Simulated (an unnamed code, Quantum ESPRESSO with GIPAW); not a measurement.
# ²³Na MAS NMR of Na₈Si₃P₂O₁₅ glass, calculated

Phosphosilicate glass of composition Na₈Si₃P₂O₁₅, as a cell of 28 atoms that classical molecular dynamics quenched from the melt and PBE relaxed. GIPAW shieldings (PBE, Quantum ESPRESSO) of its 8 Na atoms became shifts by a line fitted to 5 measured values of crystals (zero: Na⁺ in water), with a scatter of 2.9 ppm, and field gradients by the unnamed code gave the quadrupolar shapes. The spectrum is drawn for fast spinning at 18.8 T, each atom's line broadened by 5 ppm. The legend counts the atoms of each kind, where the number in square brackets is that of bonded anions.

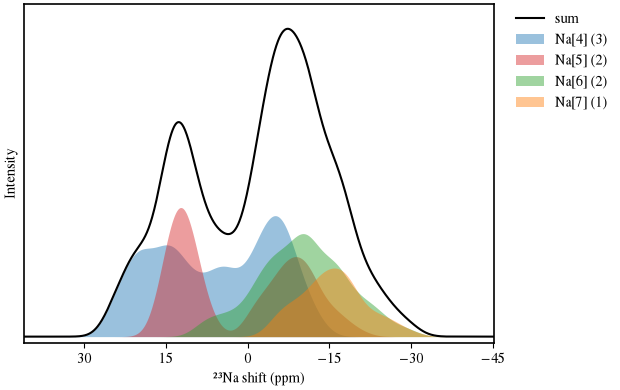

On average the isotropic shift is 16.5 ppm for Na[4], 8.7 ppm for Na[5], 5.3 ppm for Na[6] and −3.7 ppm for Na[7] (one atom). Each atom has its own shift. A real glass has so many that they merge into a smooth band; with 8 atoms single humps mean little. At 18.8 T the second-order quadrupolar effect moves the lines to the right of these isotropic shifts, by 11 ppm on average, and gives them a tail; both fall with the square of the field. The cell is small and was cooled many orders of magnitude faster than a real melt, so the shares of the kinds of atom aren't those of the real glass; how the kinds differ is what it shows.

Measured cost of this study's runs, whether or not they are used above (PBE, Na8Si3P2O15, 28 atoms, k-mesh 2×2×2), on shared hosts:

| program | run | cutoff | hardware | wall time |
| --- | --- | --- | --- | --- |
| unnamed code | cell relaxation | 420 eV | 4 threads of Arm Neoverse V1 | 2.6 min |
| unnamed code | SCF and fields at the nuclei | 420 eV | 4 threads of Arm Neoverse V1 | 12 s |

Each time is that of one step. Some steps read the files of earlier runs, which need not all be listed here.

[This study's Quantum ESPRESSO runs used a patched development version (8.0dev).]
